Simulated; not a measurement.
```sh
dft run in.yaml --threads 2 --pin off --events-out ev --progress --plain --max-ram 4352MiB
```

```yaml
crystal:
  periodic: [false, false, false]
  atoms:
    - {symbol: C, position_ang: [0.969961, 0.653602, -0.530205]}
    - {symbol: Se, position_ang: [-0.516943, -0.230159, -0.009295]}
    - {symbol: H, position_ang: [-0.634102, -1.415928, 1.494881]}
    - {symbol: H, position_ang: [-0.304613, -1.533658, -0.682726]}
    - {symbol: H, position_ang: [0.718918, 1.662801, -0.129171]}
basis:
  gaussian: {orbitals: "def2-TZVPPD.json"}
total_charge: -1
hamiltonian: {xc: pbe0, dispersion: d4}
output: {orbitals: {seedname: orbitals}}
```

What structure does this define?

The species is CH3Se(-). Judged by distances it falls into 2 fragments: CH2Se, H. This geometry has C1 symmetry. Coordination: 1 C bent; 1 Se bent.

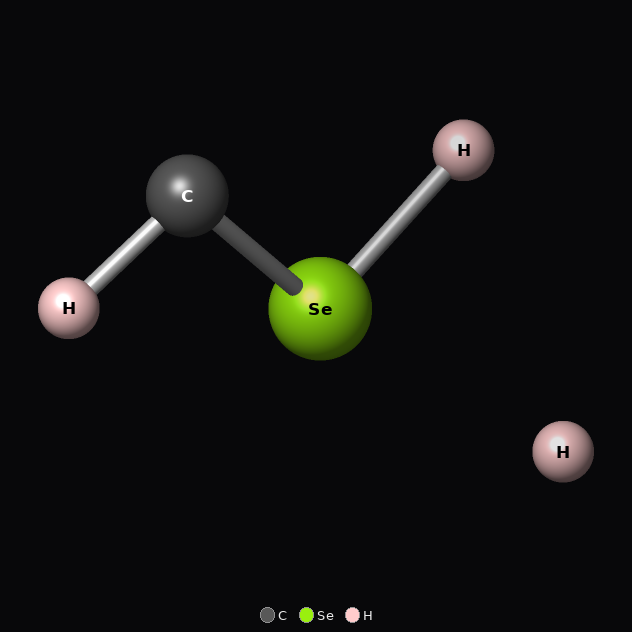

The PBE0-D4/def2-TZVPPD run behind this (5 atoms in its input) took 1.8 s (wall time) on 2 threads of Arm Neoverse V1. The host was shared, and the program was a development build.
